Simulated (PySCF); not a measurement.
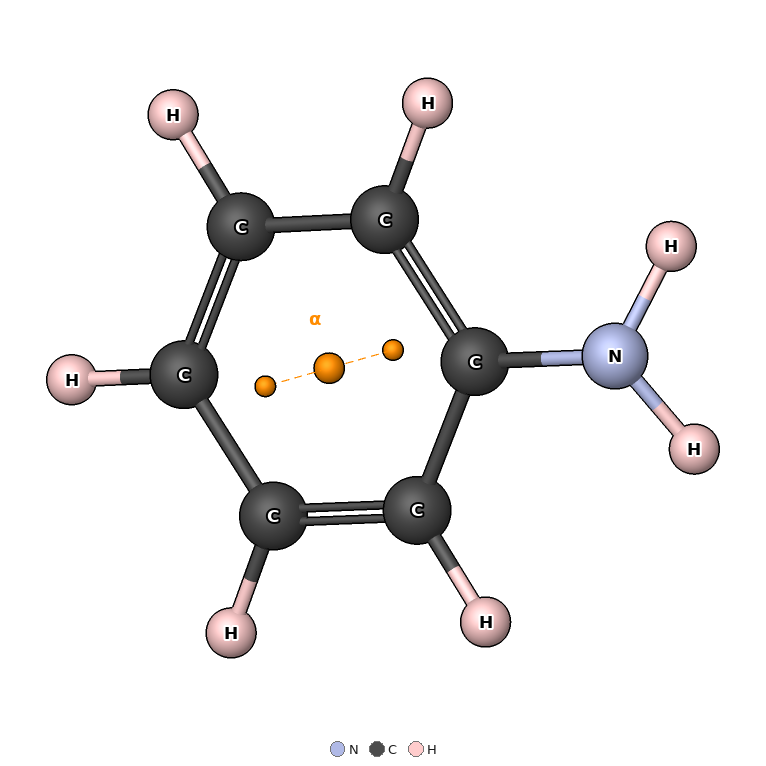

The small points mark where nucleus-independent chemical shifts (NICS) were computed: at the centre of each lettered ring and 1 Å above and below it. The geometry was computed by an optimisation with PBE0-D3(BJ)/def2-TZVP. No frequency run is at hand to confirm it as a minimum. Level of theory: GIAO ωB97X-D/pcSseg-2 NMR shielding, non-relativistic, IEF-PCM chloroform (PySCF 2.14.0).

Give NICS(0), NICS(1) and the out-of-plane component NICS(1)zz for each ring (means of the two sides).

```
ring  members  NICS(0)  NICS(1)  NICS(1)zz
   α       C6     −7.6     −8.8      −25.8
```

Values in ppm.

What do the values say about the ring currents?

Answer. Ring α: diatropic, as in an aromatic ring. NICS is one index among several.

The wB97X-D/pcSseg-2 NMR shielding run behind this (14 atoms in its input) needed 2.2 min of wall time on 2 threads of Intel Xeon at 2.5 GHz, with a peak memory of 2.5 GiB. The host was shared with other jobs.
